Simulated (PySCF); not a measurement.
# H₅SeO+, a complex of two parts: interaction energy, part 2 of 4

PySCF 2.14.0. Atoms count from 0, parts from 1. Earlier steps stand in the parts before.

### 4 Coupled-cluster interaction energy: CCSD(T) and MP2, 1.97 Å

Job settings and geometry (Å):

```
{"job": {"kind": "intercc", "basis": "aug-cc-pVDZ", "basis_mid": "aug-cc-pVTZ", "basis_large": "aug-cc-pVQZ"}, "charge": 1, "multiplicity": 1, "parts": [{"atoms": "0-3", "charge": 1, "multiplicity": 1}, {"atoms": "4-6", "charge": 0, "multiplicity": 1}]}
O      0.053879     0.017442     0.245610
H     -0.372933    -0.846363     0.121822
H     -0.403796     0.682921    -0.294167
H      1.187389    -0.005783     0.077632
Se     3.146718    -0.020265    -0.129541
H      3.331390     1.216736     0.646989
H      3.359018    -0.854065     1.065063
```

With the program's defaults for keys left out, this is: CCSD(T)/aug-cc-pVDZ and MP2/aug-cc-pVTZ, aug-cc-pVQZ counterpoise interaction energy, frozen core, gas phase.

What it wrote:

```text
part 1, own basis, geometry of the cluster: E = -76.3177144567 (as before)

part 2, own basis, geometry of the cluster: E = -2401.0489100977 (as before)

part 1, own basis, relaxed alone: E = -76.3397532471 (as before)

part 2, own basis, relaxed alone: E = -2401.0489940218 (as before)

cluster
final grid: 6640 points
cycle   1  E = -2477.4048002220  dE = -5.242e-02  |g| = 1.103e-01  |ddm| = 9.441e-01
cycle   2  E = -2477.4110286215  dE = -6.228e-03  |g| = 3.815e-02  |ddm| = 2.708e-01
cycle   3  E = -2477.4121677110  dE = -1.139e-03  |g| = 1.776e-02  |ddm| = 1.002e-01
cycle   4  E = -2477.4124117568  dE = -2.440e-04  |g| = 3.169e-03  |ddm| = 6.496e-02
cycle   5  E = -2477.4124173103  dE = -5.554e-06  |g| = 1.523e-03  |ddm| = 8.549e-03
cycle   6  E = -2477.4124180537  dE = -7.434e-07  |g| = 2.887e-04  |ddm| = 2.797e-03
cycle   7  E = -2477.4124181262  dE = -7.244e-08  |g| = 7.605e-05  |ddm| = 1.078e-03
cycle   8  E = -2477.4124181308  dE = -4.622e-09  |g| = 2.287e-05  |ddm| = 2.710e-04
cycle   9  E = -2477.4124181311  dE = -3.488e-10  |g| = 6.229e-06  |ddm| = 7.267e-05
converged SCF energy = -2477.4124181311

part 1 in the basis of the cluster
final grid: 6640 points
cycle   1  E = -76.3178069905  dE = -9.460e-05  |g| = 1.894e-03  |ddm| = 4.052e-01
cycle   2  E = -76.3178079473  dE = -9.568e-07  |g| = 2.169e-04  |ddm| = 3.970e-02
cycle   3  E = -76.3178079625  dE = -1.516e-08  |g| = 1.811e-05  |ddm| = 4.940e-03
cycle   4  E = -76.3178079626  dE = -1.159e-10  |g| = 8.446e-06  |ddm| = 1.311e-04
converged SCF energy = -76.3178079626

part 2 in the basis of the cluster
final grid: 6640 points
cycle   1  E = -2401.0489620515  dE = -5.432e-05  |g| = 1.564e-03  |ddm| = 2.845e-01
cycle   2  E = -2401.0489629548  dE = -9.033e-07  |g| = 3.188e-04  |ddm| = 4.538e-02
cycle   3  E = -2401.0489629895  dE = -3.477e-08  |g| = 1.163e-04  |ddm| = 8.901e-03
cycle   4  E = -2401.0489629918  dE = -2.231e-09  |g| = 1.362e-05  |ddm| = 1.534e-03
cycle   5  E = -2401.0489629919  dE = -1.314e-10  |g| = 2.504e-06  |ddm| = 3.399e-04
converged SCF energy = -2401.0489629919

Interaction energy (kcal/mol)
  counterpoise      -33.750
  uncorrected       -36.229
  dispersion part     0.000
  deformation        10.913
  binding           -22.837

Decomposition of the uncorrected value (kcal/mol)
  electrostatic     -17.212
  Pauli              26.149
  orbital           -37.676
  dispersion          0.000
  correlation        -7.491

Charge of each part in the cluster: 0.855 0.145
part 1, own basis, geometry of the cluster: E = -76.3232014151 (as before)

part 2, own basis, geometry of the cluster: E = -2401.0522327135 (as before)

part 1, own basis, relaxed alone: E = -76.3454437696 (as before)

part 2, own basis, relaxed alone: E = -2401.0523250812 (as before)

cluster
final grid: 6640 points
cycle   1  E = -2477.4134816985  dE = -5.210e-02  |g| = 1.165e-01  |ddm| = 1.054e+00
cycle   2  E = -2477.4197583987  dE = -6.277e-03  |g| = 4.022e-02  |ddm| = 3.175e-01
cycle   3  E = -2477.4208725122  dE = -1.114e-03  |g| = 1.909e-02  |ddm| = 1.186e-01
cycle   4  E = -2477.4211601332  dE = -2.876e-04  |g| = 3.250e-03  |ddm| = 7.016e-02
cycle   5  E = -2477.4211658963  dE = -5.763e-06  |g| = 1.576e-03  |ddm| = 9.309e-03
cycle   6  E = -2477.4211666787  dE = -7.824e-07  |g| = 3.144e-04  |ddm| = 2.905e-03
cycle   7  E = -2477.4211667564  dE = -7.770e-08  |g| = 8.494e-05  |ddm| = 1.192e-03
cycle   8  E = -2477.4211667616  dE = -5.199e-09  |g| = 2.649e-05  |ddm| = 3.470e-04
cycle   9  E = -2477.4211667620  dE = -4.152e-10  |g| = 7.669e-06  |ddm| = 8.975e-05
converged SCF energy = -2477.4211667620

part 1 in the basis of the cluster
final grid: 6640 points
cycle   1  E = -76.3232309696  dE = -3.172e-05  |g| = 1.019e-03  |ddm| = 4.655e-01
cycle   2  E = -76.3232312332  dE = -2.636e-07  |g| = 1.052e-04  |ddm| = 4.291e-02
cycle   3  E = -76.3232312366  dE = -3.417e-09  |g| = 7.282e-06  |ddm| = 4.880e-03
cycle   4  E = -76.3232312366  dE = -1.378e-11  |g| = 3.894e-06  |ddm| = 1.129e-04
converged SCF energy = -76.3232312366

part 2 in the basis of the cluster
final grid: 6640 points
cycle   1  E = -2401.0522422430  dE = -1.116e-05  |g| = 5.880e-04  |ddm| = 1.991e-01
cycle   2  E = -2401.0522423561  dE = -1.131e-07  |g| = 7.449e-05  |ddm| = 1.967e-02
cycle   3  E = -2401.0522423594  dE = -3.270e-09  |g| = 1.226e-05  |ddm| = 3.131e-03
cycle   4  E = -2401.0522423595  dE = -7.822e-11  |g| = 5.071e-06  |ddm| = 3.021e-04
converged SCF energy = -2401.0522423595

Interaction energy (kcal/mol)
  counterpoise      -34.151
  uncorrected       -36.682
  dispersion part     0.000
  deformation        11.163
  binding           -22.988

Decomposition of the uncorrected value (kcal/mol)
  electrostatic     -17.041
  Pauli              25.860
  orbital           -37.519
  dispersion          0.000
  correlation        -7.982

Charge of each part in the cluster: 0.856 0.144
part 1 in the basis of the cluster: E(HF) = -76.296266184  E2 = -0.217733612  E(CCSD corr) = -0.228127237  (T) = -0.004784011
part 2 in the basis of the cluster: E(HF) = -2400.975261114  E2 = -0.158627225  E(CCSD corr) = -0.179178597  (T) = -0.005203790
cluster: E(HF) = -2477.317200363  E2 = -0.383018570  E(CCSD corr) = -0.411733484  (T) = -0.011216681

Counterpoise interaction energy (kcal/mol)
  hf_small                 -28.660
  mp2_small                -32.838
  ccsd_small               -31.439
  ccsdt_small              -32.210
  hf_large                 -28.673
  mp2_large                -34.151
  hf_middle                -28.644
  mp2_middle               -33.750
  scs_mp2_large            -32.856
  mp2_limit                -34.423
  ccsdt_less_mp2             0.628
  ccsdt_limit_estimate     -33.794
  bsse_mp2_large             2.531
```

Run time: 3.7 min. Hardware: 1 thread of Arm Neoverse N1, shared host; peak memory 1.4 GiB.

Contacts at this geometry (a selection, picked against the atoms' radii; other short pairs can be missing):

```
   atoms  distance (Å)  kind (by distance and angle)  angle (°)
H3···Se4          1.97                 hydrogen bond        178
```

Differences are taken before rounding.

| method | interaction energy (kcal/mol) | from CCSD(T), limit estimate (kcal/mol) |
| --- | --- | --- |
| HF/aug-cc-pVDZ | -28.66 | +5.13 |
| MP2/aug-cc-pVDZ | -32.84 | +0.96 |
| CCSD/aug-cc-pVDZ | -31.44 | +2.36 |
| CCSD(T)/aug-cc-pVDZ | -32.21 | +1.58 |
| HF/aug-cc-pVQZ | -28.67 | +5.12 |
| MP2/aug-cc-pVQZ | -34.15 | -0.36 |
| SCS-MP2/aug-cc-pVQZ | -32.86 | +0.94 |
| MP2, extrapolated | -34.42 | -0.63 |
| CCSD(T), limit estimate | -33.79 | 0 |

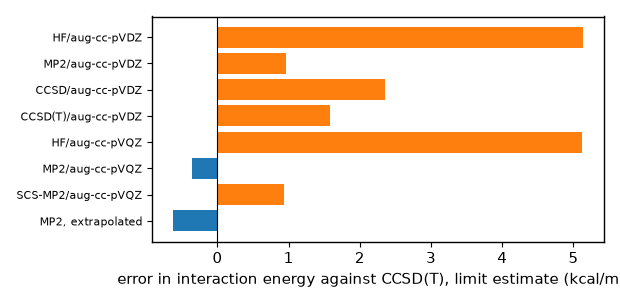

Error of each method against CCSD(T), limit estimate.

These energies keep the parts at their geometry in the cluster; deforming them to it costs 11.16 kcal/mol (MP2).

### 5 Coupled-cluster interaction energy: CCSD(T) and MP2, 2.06 Å

The job, as its differences from that of step 4:

```diff
@@ -5,4 +5,4 @@
 H      1.187389    -0.005783     0.077632
-Se     3.146718    -0.020265    -0.129541
-H      3.331390     1.216736     0.646989
-H      3.359018    -0.854065     1.065063
+Se     3.240020    -0.020954    -0.139407
+H      3.424692     1.216047     0.637123
+H      3.452320    -0.854754     1.055197
```

Method: CCSD(T)/aug-cc-pVDZ and MP2/aug-cc-pVTZ, aug-cc-pVQZ counterpoise interaction energy, frozen core, gas phase.

What it wrote:

```text
part 1, own basis, geometry of the cluster: E = -76.3177144567 (as before)

part 2, own basis, geometry of the cluster: E = -2401.0489100977 (as before)

part 1, own basis, relaxed alone: E = -76.3397532471 (as before)

part 2, own basis, relaxed alone: E = -2401.0489940218 (as before)

cluster
final grid: 6640 points
cycle   1  E = -2477.4047084961  dE = -4.483e-02  |g| = 1.005e-01  |ddm| = 8.529e-01
cycle   2  E = -2477.4101467610  dE = -5.438e-03  |g| = 3.512e-02  |ddm| = 2.460e-01
cycle   3  E = -2477.4111575217  dE = -1.011e-03  |g| = 1.626e-02  |ddm| = 9.343e-02
cycle   4  E = -2477.4113713843  dE = -2.139e-04  |g| = 2.799e-03  |ddm| = 6.076e-02
cycle   5  E = -2477.4113758362  dE = -4.452e-06  |g| = 1.335e-03  |ddm| = 7.695e-03
cycle   6  E = -2477.4113763884  dE = -5.522e-07  |g| = 2.607e-04  |ddm| = 2.379e-03
cycle   7  E = -2477.4113764471  dE = -5.868e-08  |g| = 6.372e-05  |ddm| = 9.703e-04
cycle   8  E = -2477.4113764507  dE = -3.652e-09  |g| = 1.623e-05  |ddm| = 2.441e-04
cycle   9  E = -2477.4113764510  dE = -2.310e-10  |g| = 5.305e-06  |ddm| = 6.148e-05
converged SCF energy = -2477.4113764510

part 1 in the basis of the cluster
final grid: 6640 points
cycle   1  E = -76.3178010187  dE = -8.853e-05  |g| = 1.823e-03  |ddm| = 3.788e-01
cycle   2  E = -76.3178019111  dE = -8.924e-07  |g| = 2.087e-04  |ddm| = 3.732e-02
cycle   3  E = -76.3178019252  dE = -1.411e-08  |g| = 1.737e-05  |ddm| = 4.646e-03
cycle   4  E = -76.3178019253  dE = -1.075e-10  |g| = 8.070e-06  |ddm| = 1.230e-04
converged SCF energy = -76.3178019253

part 2 in the basis of the cluster
final grid: 6640 points
cycle   1  E = -2401.0489585074  dE = -5.073e-05  |g| = 1.510e-03  |ddm| = 2.750e-01
cycle   2  E = -2401.0489593810  dE = -8.735e-07  |g| = 3.069e-04  |ddm| = 4.346e-02
cycle   3  E = -2401.0489594149  dE = -3.390e-08  |g| = 1.115e-04  |ddm| = 8.485e-03
cycle   4  E = -2401.0489594169  dE = -2.070e-09  |g| = 1.324e-05  |ddm| = 1.420e-03
cycle   5  E = -2401.0489594170  dE = -1.141e-10  |g| = 2.391e-06  |ddm| = 3.084e-04
converged SCF energy = -2401.0489594170

Interaction energy (kcal/mol)
  counterpoise      -32.636
  uncorrected       -34.887
  dispersion part     0.000
  deformation        10.913
  binding           -21.723

Decomposition of the uncorrected value (kcal/mol)
  electrostatic     -15.829
  Pauli              20.061
  orbital           -32.317
  dispersion          0.000
  correlation        -6.802

Charge of each part in the cluster: 0.867 0.133
part 1, own basis, geometry of the cluster: E = -76.3232014151 (as before)

part 2, own basis, geometry of the cluster: E = -2401.0522327135 (as before)

part 1, own basis, relaxed alone: E = -76.3454437696 (as before)

part 2, own basis, relaxed alone: E = -2401.0523250812 (as before)

cluster
final grid: 6640 points
cycle   1  E = -2477.4133967151  dE = -4.453e-02  |g| = 1.060e-01  |ddm| = 9.474e-01
cycle   2  E = -2477.4188730768  dE = -5.476e-03  |g| = 3.702e-02  |ddm| = 2.903e-01
cycle   3  E = -2477.4198586154  dE = -9.855e-04  |g| = 1.753e-02  |ddm| = 1.115e-01
cycle   4  E = -2477.4201126672  dE = -2.541e-04  |g| = 2.878e-03  |ddm| = 6.657e-02
cycle   5  E = -2477.4201173091  dE = -4.642e-06  |g| = 1.382e-03  |ddm| = 8.518e-03
cycle   6  E = -2477.4201178891  dE = -5.799e-07  |g| = 2.847e-04  |ddm| = 2.470e-03
cycle   7  E = -2477.4201179522  dE = -6.311e-08  |g| = 7.078e-05  |ddm| = 1.084e-03
cycle   8  E = -2477.4201179563  dE = -4.096e-09  |g| = 1.919e-05  |ddm| = 2.938e-04
cycle   9  E = -2477.4201179566  dE = -2.833e-10  |g| = 6.808e-06  |ddm| = 7.167e-05
converged SCF energy = -2477.4201179566

part 1 in the basis of the cluster
final grid: 6640 points
cycle   1  E = -76.3232296159  dE = -3.024e-05  |g| = 9.914e-04  |ddm| = 4.375e-01
cycle   2  E = -76.3232298666  dE = -2.507e-07  |g| = 1.022e-04  |ddm| = 4.010e-02
cycle   3  E = -76.3232298699  dE = -3.231e-09  |g| = 7.096e-06  |ddm| = 4.539e-03
cycle   4  E = -76.3232298699  dE = -1.276e-11  |g| = 3.811e-06  |ddm| = 1.022e-04
converged SCF energy = -76.3232298699

part 2 in the basis of the cluster
final grid: 6640 points
cycle   1  E = -2401.0522413072  dE = -1.021e-05  |g| = 5.640e-04  |ddm| = 1.730e-01
cycle   2  E = -2401.0522414146  dE = -1.073e-07  |g| = 7.212e-05  |ddm| = 1.790e-02
cycle   3  E = -2401.0522414177  dE = -3.170e-09  |g| = 1.097e-05  |ddm| = 2.997e-03
cycle   4  E = -2401.0522414178  dE = -6.821e-11  |g| = 4.461e-06  |ddm| = 2.967e-04
converged SCF energy = -2401.0522414178

Interaction energy (kcal/mol)
  counterpoise      -32.950
  uncorrected       -35.140
  dispersion part     0.000
  deformation        11.163
  binding           -21.788

Decomposition of the uncorrected value (kcal/mol)
  electrostatic     -15.700
  Pauli              19.819
  orbital           -32.162
  dispersion          0.000
  correlation        -7.098

Charge of each part in the cluster: 0.867 0.133
part 1 in the basis of the cluster: E(HF) = -76.296251274  E2 = -0.217716442  E(CCSD corr) = -0.228109725  (T) = -0.004781464
part 2 in the basis of the cluster: E(HF) = -2400.975223705  E2 = -0.158316072  E(CCSD corr) = -0.178864324  (T) = -0.005178989
cluster: E(HF) = -2477.316099874  E2 = -0.382201891  E(CCSD corr) = -0.411143856  (T) = -0.011161497

Counterpoise interaction energy (kcal/mol)
  hf_small                 -28.003
  mp2_small                -31.874
  ccsd_small               -30.619
  ccsdt_small              -31.373
  hf_large                 -28.016
  mp2_large                -32.950
  hf_middle                -27.996
  mp2_middle               -32.636
  scs_mp2_large            -31.791
  mp2_limit                -33.165
  ccsdt_less_mp2             0.501
  ccsdt_limit_estimate     -32.664
  bsse_mp2_large             2.189
```

Run time: 3.7 min. Hardware: 1 thread of Arm Neoverse N1, shared host; peak memory 1.4 GiB.

Contacts at this geometry (a selection, picked against the atoms' radii; other short pairs can be missing):

| atoms | distance (Å) | kind (by distance and angle) | angle (°) |
| --- | --- | --- | --- |
| H3···Se4 | 2.06 | hydrogen bond | 178 |

Differences are taken before rounding.

```
                 method  interaction energy (kcal/mol)  from CCSD(T), limit estimate (kcal/mol)
         HF/aug-cc-pVDZ                         -28.00                                    +4.66
        MP2/aug-cc-pVDZ                         -31.87                                    +0.79
       CCSD/aug-cc-pVDZ                         -30.62                                    +2.05
    CCSD(T)/aug-cc-pVDZ                         -31.37                                    +1.29
         HF/aug-cc-pVQZ                         -28.02                                    +4.65
        MP2/aug-cc-pVQZ                         -32.95                                    -0.29
    SCS-MP2/aug-cc-pVQZ                         -31.79                                    +0.87
      MP2, extrapolated                         -33.17                                    -0.50
CCSD(T), limit estimate                         -32.66                                        0
```

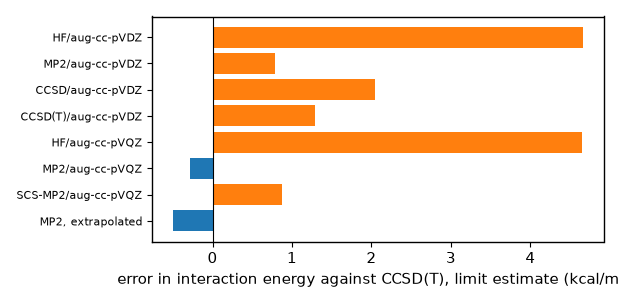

Deviations from CCSD(T), limit estimate, method by method.

These energies keep the parts at their geometry in the cluster; deforming them to it costs 11.16 kcal/mol (MP2).

### 6 Coupled-cluster interaction energy: CCSD(T) and MP2, 1.78 Å

The job, as its differences from that of step 5:

```diff
@@ -5,4 +5,4 @@
 H      1.187389    -0.005783     0.077632
-Se     3.240020    -0.020954    -0.139407
-H      3.424692     1.216047     0.637123
-H      3.452320    -0.854754     1.055197
+Se     2.960116    -0.018885    -0.109811
+H      3.144788     1.218116     0.666719
+H      3.172416    -0.852685     1.084793
```

Method: CCSD(T)/aug-cc-pVDZ and MP2/aug-cc-pVTZ, aug-cc-pVQZ counterpoise interaction energy, frozen core, gas phase.

What it wrote:

```text
part 1, own basis, geometry of the cluster: E = -76.3177144567 (as before)

part 2, own basis, geometry of the cluster: E = -2401.0489100977 (as before)

part 1, own basis, relaxed alone: E = -76.3397532471 (as before)

part 2, own basis, relaxed alone: E = -2401.0489940218 (as before)

cluster
final grid: 6640 points
cycle   1  E = -2477.4002594154  dE = -7.249e-02  |g| = 1.340e-01  |ddm| = 1.170e+00
cycle   2  E = -2477.4085164070  dE = -8.257e-03  |g| = 4.528e-02  |ddm| = 3.342e-01
cycle   3  E = -2477.4099722193  dE = -1.456e-03  |g| = 2.132e-02  |ddm| = 1.165e-01
cycle   4  E = -2477.4102946241  dE = -3.224e-04  |g| = 4.119e-03  |ddm| = 7.447e-02
cycle   5  E = -2477.4103036415  dE = -9.017e-06  |g| = 1.890e-03  |ddm| = 1.082e-02
cycle   6  E = -2477.4103049250  dE = -1.283e-06  |g| = 3.682e-04  |ddm| = 3.840e-03
cycle   7  E = -2477.4103050348  dE = -1.098e-07  |g| = 1.192e-04  |ddm| = 1.310e-03
cycle   8  E = -2477.4103050436  dE = -8.822e-09  |g| = 3.362e-05  |ddm| = 3.871e-04
cycle   9  E = -2477.4103050443  dE = -6.944e-10  |g| = 7.027e-06  |ddm| = 1.025e-04
converged SCF energy = -2477.4103050443

part 1 in the basis of the cluster
final grid: 6640 points
cycle   1  E = -76.3178186396  dE = -1.065e-04  |g| = 2.029e-03  |ddm| = 4.623e-01
cycle   2  E = -76.3178197219  dE = -1.082e-06  |g| = 2.321e-04  |ddm| = 4.435e-02
cycle   3  E = -76.3178197391  dE = -1.725e-08  |g| = 1.931e-05  |ddm| = 5.472e-03
cycle   4  E = -76.3178197393  dE = -1.351e-10  |g| = 8.929e-06  |ddm| = 1.470e-04
converged SCF energy = -76.3178197393

part 2 in the basis of the cluster
final grid: 6640 points
cycle   1  E = -2401.0489753693  dE = -6.771e-05  |g| = 1.750e-03  |ddm| = 2.931e-01
cycle   2  E = -2401.0489763533  dE = -9.841e-07  |g| = 3.545e-04  |ddm| = 4.591e-02
cycle   3  E = -2401.0489763902  dE = -3.683e-08  |g| = 1.301e-04  |ddm| = 9.129e-03
cycle   4  E = -2401.0489763929  dE = -2.706e-09  |g| = 1.515e-05  |ddm| = 1.679e-03
cycle   5  E = -2401.0489763930  dE = -1.560e-10  |g| = 3.002e-06  |ddm| = 4.214e-04
converged SCF energy = -2401.0489763930

Interaction energy (kcal/mol)
  counterpoise      -33.417
  uncorrected       -36.476
  dispersion part     0.000
  deformation        10.913
  binding           -22.503

Decomposition of the uncorrected value (kcal/mol)
  electrostatic     -19.803
  Pauli              44.185
  orbital           -51.795
  dispersion          0.000
  correlation        -9.063

Charge of each part in the cluster: 0.831 0.169
part 1, own basis, geometry of the cluster: E = -76.3232014151 (as before)

part 2, own basis, geometry of the cluster: E = -2401.0522327135 (as before)

part 1, own basis, relaxed alone: E = -76.3454437696 (as before)

part 2, own basis, relaxed alone: E = -2401.0523250812 (as before)

cluster
final grid: 6640 points
cycle   1  E = -2477.4089006093  dE = -7.217e-02  |g| = 1.420e-01  |ddm| = 1.327e+00
cycle   2  E = -2477.4172481359  dE = -8.348e-03  |g| = 4.784e-02  |ddm| = 3.818e-01
cycle   3  E = -2477.4186846106  dE = -1.436e-03  |g| = 2.279e-02  |ddm| = 1.354e-01
cycle   4  E = -2477.4190578979  dE = -3.733e-04  |g| = 4.300e-03  |ddm| = 7.813e-02
cycle   5  E = -2477.4190673229  dE = -9.425e-06  |g| = 1.955e-03  |ddm| = 1.202e-02
cycle   6  E = -2477.4190687044  dE = -1.382e-06  |g| = 3.932e-04  |ddm| = 4.178e-03
cycle   7  E = -2477.4190688211  dE = -1.166e-07  |g| = 1.323e-04  |ddm| = 1.435e-03
cycle   8  E = -2477.4190688307  dE = -9.600e-09  |g| = 3.929e-05  |ddm| = 5.023e-04
cycle   9  E = -2477.4190688315  dE = -8.035e-10  |g| = 8.518e-06  |ddm| = 1.234e-04
converged SCF energy = -2477.4190688315

part 1 in the basis of the cluster
final grid: 6640 points
cycle   1  E = -76.3232330365  dE = -3.413e-05  |g| = 1.065e-03  |ddm| = 5.241e-01
cycle   2  E = -76.3232333226  dE = -2.860e-07  |g| = 1.100e-04  |ddm| = 4.859e-02
cycle   3  E = -76.3232333263  dE = -3.742e-09  |g| = 7.539e-06  |ddm| = 5.542e-03
cycle   4  E = -76.3232333263  dE = -1.498e-11  |g| = 3.994e-06  |ddm| = 1.306e-04
converged SCF energy = -76.3232333263

part 2 in the basis of the cluster
final grid: 6640 points
cycle   1  E = -2401.0522448609  dE = -1.371e-05  |g| = 6.599e-04  |ddm| = 2.737e-01
cycle   2  E = -2401.0522449897  dE = -1.288e-07  |g| = 8.046e-05  |ddm| = 2.591e-02
cycle   3  E = -2401.0522449933  dE = -3.598e-09  |g| = 1.374e-05  |ddm| = 3.708e-03
cycle   4  E = -2401.0522449934  dE = -9.595e-11  |g| = 5.658e-06  |ddm| = 3.324e-04
converged SCF energy = -2401.0522449934

Interaction energy (kcal/mol)
  counterpoise      -34.031
  uncorrected       -37.423
  dispersion part     0.000
  deformation        11.163
  binding           -22.869

Decomposition of the uncorrected value (kcal/mol)
  electrostatic     -19.524
  Pauli              43.810
  orbital           -51.670
  dispersion          0.000
  correlation       -10.039

Charge of each part in the cluster: 0.831 0.169
part 1 in the basis of the cluster: E(HF) = -76.296306160  E2 = -0.217775639  E(CCSD corr) = -0.228169464  (T) = -0.004790049
part 2 in the basis of the cluster: E(HF) = -2400.975362617  E2 = -0.159518954  E(CCSD corr) = -0.180082450  (T) = -0.005269595
cluster: E(HF) = -2477.315173590  E2 = -0.384896270  E(CCSD corr) = -0.413157495  (T) = -0.011307717

Counterpoise interaction energy (kcal/mol)
  hf_small                 -27.300
  mp2_small                -32.070
  ccsd_small               -30.378
  ccsdt_small              -31.161
  hf_large                 -27.354
  mp2_large                -34.031
  hf_middle                -27.302
  mp2_middle               -33.417
  scs_mp2_large            -32.434
  mp2_limit                -34.442
  ccsdt_less_mp2             0.909
  ccsdt_limit_estimate     -33.534
  bsse_mp2_large             3.392
```

Run time: 3.7 min. Hardware: 1 thread of Arm Neoverse N1, shared host; peak memory 1.4 GiB.

Contacts at this geometry (a selection, picked against the atoms' radii; other short pairs can be missing):

```
   atoms  distance (Å)  kind (by distance and angle)  angle (°)
H3···Se4          1.78                 hydrogen bond        178
```

Differences are taken before rounding.

```csv
method,interaction energy (kcal/mol),"from CCSD(T), limit estimate (kcal/mol)"
HF/aug-cc-pVDZ,-27.30,+6.23
MP2/aug-cc-pVDZ,-32.07,+1.46
CCSD/aug-cc-pVDZ,-30.38,+3.16
CCSD(T)/aug-cc-pVDZ,-31.16,+2.37
HF/aug-cc-pVQZ,-27.35,+6.18
MP2/aug-cc-pVQZ,-34.03,-0.50
SCS-MP2/aug-cc-pVQZ,-32.43,+1.10
"MP2, extrapolated",-34.44,-0.91
"CCSD(T), limit estimate",-33.53,0
```

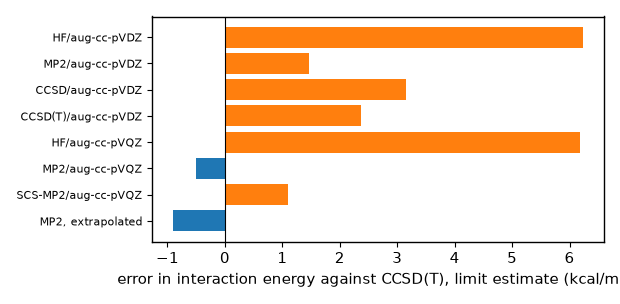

How far each level lands from CCSD(T), limit estimate.

These energies keep the parts at their geometry in the cluster; deforming them to it costs 11.16 kcal/mol (MP2).

At this geometry H3 is shared between O0 (1.15 Å) and Se4 (1.78 Å): a shared proton, so the energy depends on which part it is counted to.

(Part 2 of 4 ends here.)
